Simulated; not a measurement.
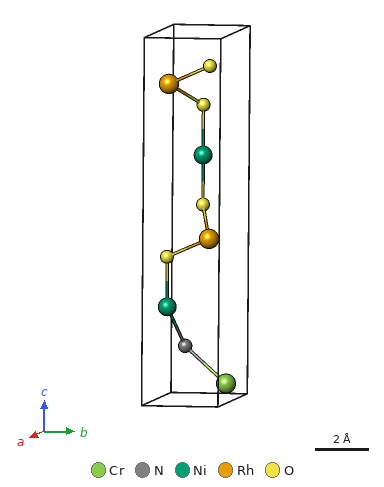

This ball-and-stick model is shown slightly off an axis. The edges of the cell (the run's own, in a reduced setting) are marked.

```cif
data_structure
_symmetry_space_group_name_H-M 'P 1'
_symmetry_Int_Tables_number 1
_cell_length_a 2.9201
_cell_length_b 2.9298
_cell_length_c 14.2129
_cell_angle_alpha 91.758
_cell_angle_beta 91.115
_cell_angle_gamma 119.407
_cell_volume 105.79
loop_
_atom_site_label
_atom_site_type_symbol
_atom_site_fract_x
_atom_site_fract_y
_atom_site_fract_z
_atom_site_occupancy
Cr1 Cr 0.44927 0.89162 0.04348 1
N1 N 0.11451 0.22553 0.13151 1
Ni1 Ni 0.45505 0.11773 0.24935 1
Ni2 Ni 0.12391 0.44482 0.65097 1
Rh1 Rh 0.81051 0.79300 0.44918 1
Rh2 Rh 0.44939 0.11603 0.85476 1
O1 O 0.44995 0.10745 0.38505 1
O2 O 0.11727 0.44298 0.78726 1
O3 O 0.10550 0.44133 0.51570 1
O4 O 0.78950 0.78012 0.91807 1
```

Run with an electronic-structure code, DFT, PAW plane waves, r2SCAN+U and these settings: cutoff 500 eV, k-points about 0.35 Å⁻¹ apart, Methfessel-Paxton smearing of 0.051 eV, U_eff = 1.87 eV on Cr d, U_eff = 3.64 eV on Rh d, collinear spins.

**What moments result, and how are they ordered?**

In the lowest state found: ferrimagnetic (within this cell). Site moments: 1 Cr +2.9 μB and 2 Ni −0.9 to −1.2 μB. The net spin moment of the whole cell is 1.0 μB.

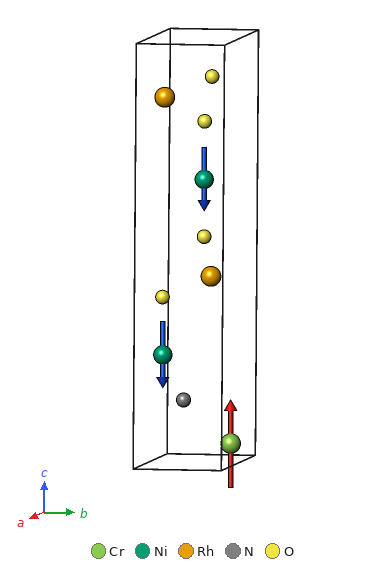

Arrows are the site magnetic moments above 0.25 μB (those induced on non-metal atoms are left out); longer means larger, and red and blue are up and down (without spin-orbit coupling the axis itself is arbitrary).

The geometry is that of a stack of two materials, with the atoms shaken, without relaxation. The program was used for an electronic-structure calculation on it.

At this level of theory the cell isn't at rest (forces up to 5.1 eV/Å), so its distances can differ from those at equilibrium, the more so the softer the solid, and its magnetic state may change on relaxation.

Run time: the run behind this (10 atoms in its input) took 2.2 min of wall time on 2 threads (processor not recorded). The program was a development build.
